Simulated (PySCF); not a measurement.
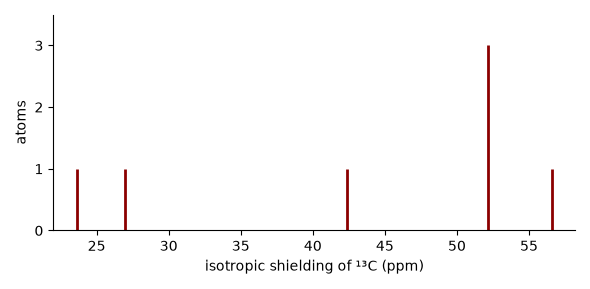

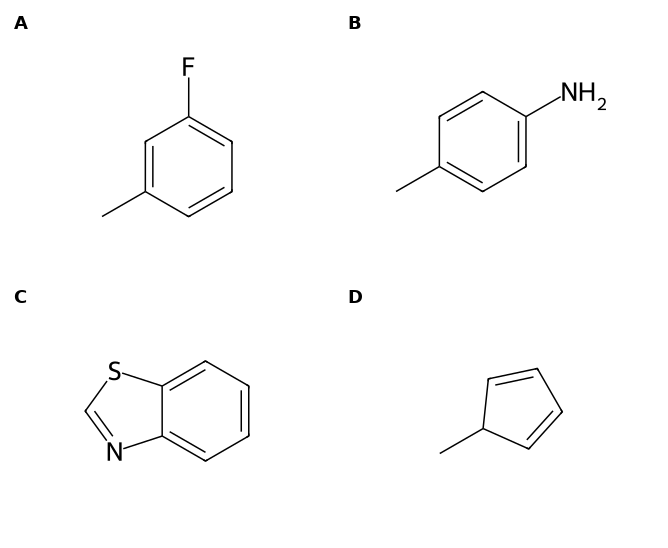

The sticks are computed shieldings of one of the molecules, for one fixed geometry (PBE0-D3(BJ)/def2-SVP) with near-equal lines merged to their mean. Low shielding means a high chemical shift. Method: GIAO ωB97X-D/pcSseg-1 NMR shielding, non-relativistic, gas phase (PySCF 2.14.0).

Match the spectrum to a structure.

Answer. C, `c1ccc2scnc2c1`. Its 7 C atoms give lines at 23.6, 27.0, 42.4, 52.2 (3 atoms), 56.6 ppm.

Timing: 4 timed runs behind this (wB97X-D/pcSseg-1 NMR shielding; inputs of 14 to 17 atoms) took 14 to 31 s of wall time each, on one thread (processor not recorded).
